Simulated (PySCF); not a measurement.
# NMR shielding calculation of C₅H₈N₂O₂Si

C₅H₈N₂O₂Si, SMILES COC(=O)c1cncn1[SiH3], computed with GIAO KT3/pcSseg-1 NMR shielding, non-relativistic, gas phase (PySCF 2.14.0).

The geometry comes from this level: PBE0-D3(BJ)/def2-SVP. It belongs to a series of runs on one base structure; here: H on C replaced by COOCH3. Figures and captions count atoms from 1; the log counts them from 0 in places.

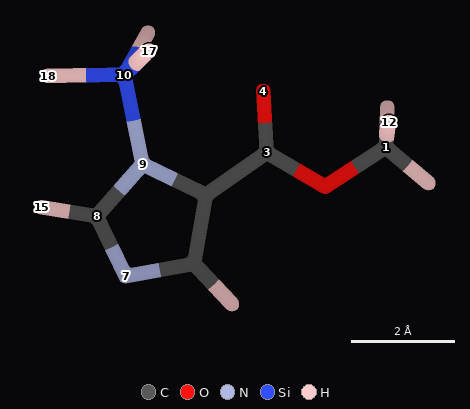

*The structure (stick view, seen at a tilt; atoms are numbered from 1 in the order of the input).*

Bond lengths as drawn: C–C 1.38 to 1.45 Å, C–H 1.09 to 1.10 Å, C–N 1.32 to 1.38 Å, C–O 1.22 to 1.42 Å, H–Si 1.48 to 1.50 Å and N–Si 1.80 Å.

The input
```
{"job": {"kind": "nmr", "xc": "KT3", "basis": "pcSseg-1", "pop": false}, "charge": 0, "multiplicity": 1}
C      3.187361     0.620459     0.179644
O      2.113172    -0.298068     0.065486
C      0.895356     0.229555     0.058629
O      0.672005     1.423008     0.142758
C     -0.171874    -0.746155    -0.060287
C     -0.228031    -2.121705    -0.173701
N     -1.520338    -2.528430    -0.255528
C     -2.236059    -1.425547    -0.193452
N     -1.480929    -0.299473    -0.073487
Si    -2.058468     1.406277     0.019777
H      3.179034     1.336831    -0.654762
H      3.120796     1.183343     1.122148
H      4.104530     0.021716     0.158270
H      0.609292    -2.817958    -0.198322
H     -3.325291    -1.383810    -0.231460
H     -1.619293     2.193941    -1.157338
H     -1.729534     2.024770     1.326612
H     -3.536923     1.198956    -0.059966
```

The first line tells a small driver script what to run in PySCF; the rest is the geometry in Å.

Launch command:
```bash
OMP_NUM_THREADS=1 python <driver script> task.json out
```

What the program printed
```
coarse grid: 16312 points
cycle   1  E = -753.5612621130  dE =  1.621e+00  |g| = 1.038e+00  |ddm| = 4.114e+00
cycle   2  E = -752.5983294788  dE =  9.629e-01  |g| = 2.316e+00  |ddm| = 3.104e+00
cycle   3  E = -753.7057351255  dE = -1.107e+00  |g| = 5.386e-01  |ddm| = 2.580e+00
cycle   4  E = -753.7617976297  dE = -5.606e-02  |g| = 1.885e-01  |ddm| = 5.414e-01
cycle   5  E = -753.7670957142  dE = -5.298e-03  |g| = 7.985e-02  |ddm| = 1.668e-01
cycle   6  E = -753.7682753921  dE = -1.180e-03  |g| = 3.669e-02  |ddm| = 9.560e-02
cycle   7  E = -753.7685670173  dE = -2.916e-04  |g| = 1.143e-02  |ddm| = 3.894e-02
cycle   8  E = -753.7685982616  dE = -3.124e-05  |g| = 2.676e-03  |ddm| = 1.262e-02
cycle   9  E = -753.7685997627  dE = -1.501e-06  |g| = 1.375e-03  |ddm| = 4.289e-03
final grid: 155344 points
cycle  10  E = -753.8370278797  dE = -3.271e-04  |g| = 2.198e-02  |ddm| = 8.674e-02
cycle  11  E = -753.8368459246  dE =  1.820e-04  |g| = 3.740e-02  |ddm| = 4.262e-02
cycle  12  E = -753.8370877377  dE = -2.418e-04  |g| = 8.179e-03  |ddm| = 3.190e-02
cycle  13  E = -753.8370987295  dE = -1.099e-05  |g| = 3.970e-03  |ddm| = 9.032e-03
cycle  14  E = -753.8371017604  dE = -3.031e-06  |g| = 7.072e-04  |ddm| = 3.024e-03
cycle  15  E = -753.8371018786  dE = -1.182e-07  |g| = 1.258e-04  |ddm| = 8.232e-04
cycle  16  E = -753.8371018797  dE = -1.115e-09  |g| = 1.041e-04  |ddm| = 2.095e-04
cycle  17  E = -753.8371018822  dE = -2.528e-09  |g| = 2.614e-05  |ddm| = 1.085e-04
cycle  18  E = -753.8371018824  dE = -1.749e-10  |g| = 5.600e-06  |ddm| = 2.933e-05
```

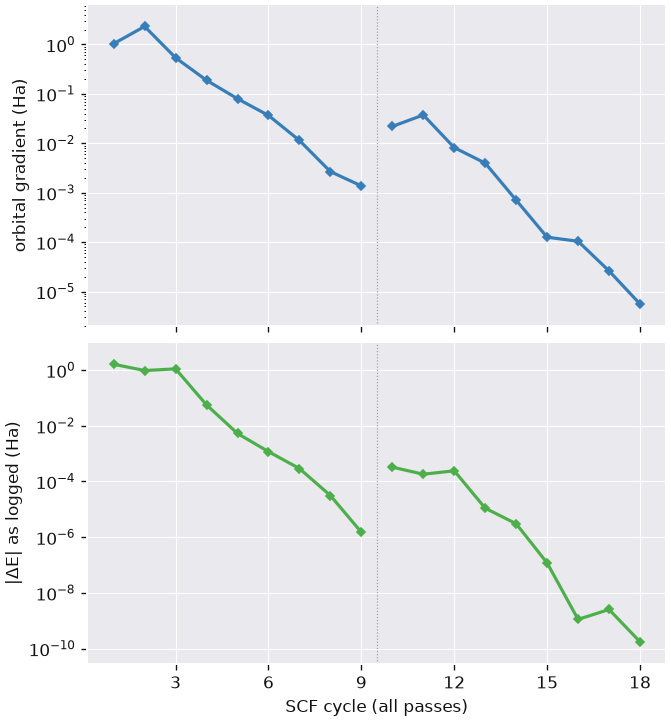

*Convergence of the self-consistent field: orbital gradient and size of the energy change against the SCF cycle. The dotted line marks the change from a coarse to the final integration grid.*

The first 9 cycles use a coarse grid, the final grid takes over at cycle 10, and the field converges after 18 cycles in all.

```
converged SCF energy = -753.8371018824

GIAO shielding tensors (ppm)
atom      isotropic    diamagn.    paramagn.     s11        s22        s33       span
  0 C      130.679     242.043    -111.364    102.148    114.836    175.053     72.905
  1 O      157.602     401.131    -243.529      0.202    234.884    237.721    237.519
  2 C       27.211     257.182    -229.971    -48.639     56.838     73.434    122.073
  3 O      -35.664     407.020    -442.684   -241.269   -139.338    273.615    514.884
  4 C       61.433     253.044    -191.611      8.204     58.523    117.571    109.367
  5 C       52.252     254.905    -202.653    -14.994     43.378    128.372    143.365
  6 N      -32.254     333.945    -366.199   -232.688    -84.303    220.229    452.918
  7 C       45.407     250.090    -204.683    -18.730     54.028    100.921    119.651
  8 N       80.407     333.480    -253.074    -15.076     76.064    180.232    195.309
  9 Si     420.513     881.766    -461.254    392.335    404.183    465.021     72.686
 10 H       27.346      28.654      -1.308     23.624     25.318     33.095      9.470
 11 H       27.376      28.614      -1.238     23.656     25.304     33.168      9.512
 12 H       27.681      27.209       0.472     23.954     26.172     32.916      8.962
 13 H       23.736      33.373      -9.637     20.624     23.734     26.851      6.227
 14 H       24.037      29.163      -5.126     20.003     24.662     27.445      7.442
 15 H       26.292      29.810      -3.518     22.539     25.388     30.949      8.411
 16 H       26.277      29.788      -3.511     22.522     25.378     30.930      8.408
 17 H       26.614      28.820      -2.207     22.554     26.182     31.105      8.551
```

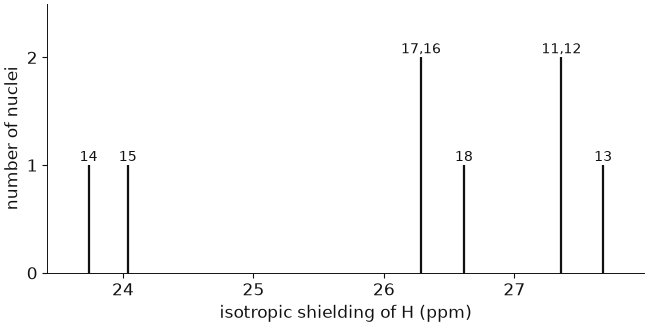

*Isotropic shieldings of the hydrogen nuclei in this fixed geometry, labelled by atom number; shielding grows to the right, so chemical shift grows to the left.*

The least shielded is H14 (23.7 ppm), the most shielded H13 (27.7 ppm).

Key numbers

- outcome: converged
- total energy: −753.837102 hartree
- HOMO: −6.10 eV
- LUMO: −2.02 eV
- dipole moment: 2.16 D
- isotropic shielding, C: 27.2 to 130.7 ppm
- isotropic shielding, O: −35.7 to 157.6 ppm
- isotropic shielding, N: −32.3 to 80.4 ppm
- isotropic shielding, Si: 420.5 ppm
- isotropic shielding, H: 23.7 to 27.7 ppm
- hardware: 1 CPU thread, shared host
- wall time: 48 s
- peak memory: 0.94 GiB

Hardware: one thread of Arm Neoverse V2. The machine was shared with other jobs.
